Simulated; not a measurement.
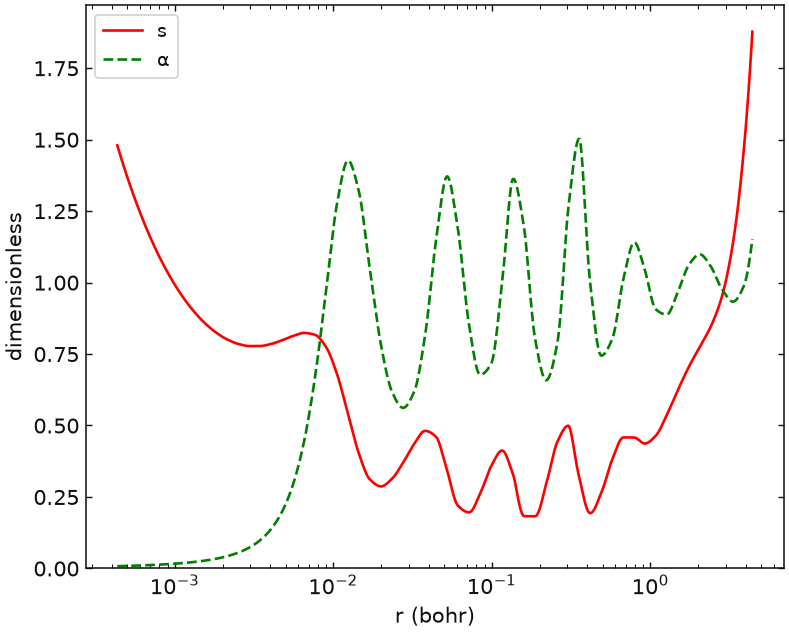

A free Lv atom in the configuration [Rn] 5f14 6d10 7s2 7p4 (high spin). Computed with the in-house radial solver: scalar-relativistic Kohn-Sham, LDA (Slater exchange, Perdew-Wang correlation), spin-polarised, spherical densities, point nucleus.

The plot shows the reduced density gradient s and the kinetic indicator α = (τ − τW)/τunif, the ingredients of GGAs and meta-GGAs.

Q: Describe it and give its main numbers.

Answer: s starts near 1.48 at the inner end, has maxima between the shells at r = 0.0065 bohr (0.82), 0.038 bohr (0.48), 0.12 bohr (0.41), 0.30 bohr (0.50) and 0.68 bohr (0.46), and grows in the tail, to 1.9 at 4.4 bohr. α peaks at r = 0.012 bohr (1.4), 0.053 bohr (1.4), 0.14 bohr (1.4), 0.35 bohr (1.5), 0.79 bohr (1.1) and 2.0 bohr (1.1), where shells overlap, and is small where one s orbital dominates. In the tail α rises again, to 1.2 at the end, as it does where the highest occupied level has l > 0.

The run behind this took 0.61 s of wall time on one thread of Intel Xeon Platinum 8259CL. The host was shared with other jobs, which can slow a run.
